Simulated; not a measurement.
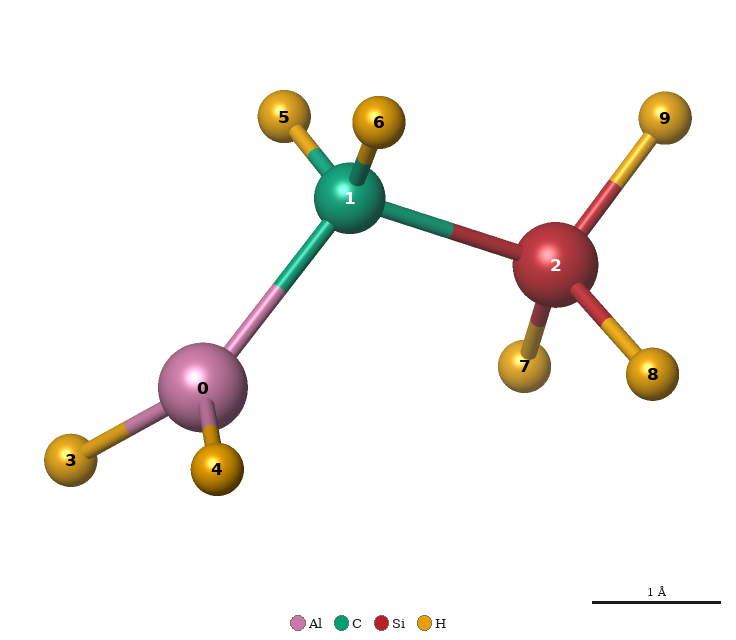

The structure as it stands in the input. Atoms are numbered from 0, in the order of the input.

Input:

```yaml
crystal:
  periodic: [false, false, false]
  atoms:
    - {symbol: Al, position_ang: [-1.415002, 0.743563, -0.797575]}
    - {symbol: C, position_ang: [0.370920, -0.029252, -0.702709]}
    - {symbol: Si, position_ang: [0.872371, -0.557186, 1.015802]}
    - {symbol: H, position_ang: [-2.669285, -0.194132, -1.057240]}
    - {symbol: H, position_ang: [-1.611835, 2.306245, -0.599579]}
    - {symbol: H, position_ang: [0.425600, -0.911184, -1.350980]}
    - {symbol: H, position_ang: [1.107934, 0.701421, -1.054786]}
    - {symbol: H, position_ang: [-0.080676, -1.573441, 1.544325]}
    - {symbol: H, position_ang: [0.843650, 0.607636, 1.944649]}
    - {symbol: H, position_ang: [2.239424, -1.144870, 1.061094]}
basis:
  gaussian: {orbitals: "6-31G*"}
hamiltonian: {xc: {name: r2SCAN}}
md: {timestep: 2 fs, n_steps: 50, ensemble: nve, temperature: 500, initial_velocities: maxwell_boltzmann, seed: 903}
```

Command:

```sh
dft run in.yaml --threads 2 --pin off --events-out ev --progress --plain --max-ram 4352MiB
```

Result (its end):

```
mean field -15621.62388891 eV, -574.0840892006 hartree, gradient 1.7e-5 eV, S^2 0.000000; 1 other end points of the search recorded, 0 dependent functions left out
the calculation of the forces begins
reference -15621.62390403 eV, -574.0840897562 hartree; 20, 20 occupied and 47, 47 virtual orbitals, 893 factors
md step    50: t =   100.00 fs  T =   213.8 K  F+E_penalty+E_count = -15621.62388891 eV  E_kin = 0.221132 eV  conserved = -15621.40275700 eV  (25 SCF iters)
Total energy: -15621.62390403 eV, -574.0840897562 hartree
Atom 0 at    -1.495891     0.811017    -0.894178 Å, force     0.797214    -0.870948     0.214347 eV/Å
Atom 1 at     0.279926    -0.117912    -0.630892 Å, force    -0.241684     0.772382     0.676155 eV/Å
Atom 2 at     0.970363    -0.583606     1.079245 Å, force     0.102082     2.126563    -1.004337 eV/Å
Atom 3 at    -2.563098     0.178238    -1.952324 Å, force     0.219831     0.331346     0.317742 eV/Å
Atom 4 at    -1.699589     2.068212     0.060069 Å, force    -0.225729     0.129908    -0.171297 eV/Å
Atom 5 at     0.326578    -1.083522    -1.128481 Å, force     0.162450    -0.045789    -0.811007 eV/Å
Atom 6 at     1.075883     0.595251    -0.980448 Å, force    -0.441691    -0.632015    -0.214353 eV/Å
Atom 7 at     0.178132    -1.600147     1.674926 Å, force    -0.784412    -0.975049     0.860165 eV/Å
Atom 8 at     1.123114     0.680511     1.892256 Å, force    -0.215151    -0.413576     0.122110 eV/Å
Atom 9 at     2.332985    -1.059881     0.883897 Å, force     0.627090    -0.422821     0.010475 eV/Å
Dipole moment:    -0.019917    -0.009359    -0.145500 e Å
```

The run converged.

Timing: the run behind this (10 atoms in its input) needed 50 s of wall time on 2 threads of Intel Xeon 6975P-C. The host was shared with other jobs. The program was a development build.
